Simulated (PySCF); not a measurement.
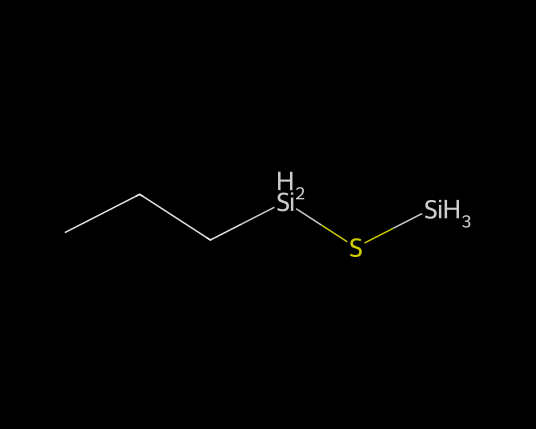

Simulated data, not a measurement (program: PySCF).

Skeletal drawing of a molecule.

Question: Give its SMILES.

Answer: CCC[SiH2]S[SiH3]

Question: Give the formula, hydrogens included.

Answer: C3H12SSi2.

Time and hardware: the PBE0-D3(BJ)/def2-SVP geometry optimisation behind this (18 atoms in its input) took 47 s of wall time on one thread (processor not recorded).
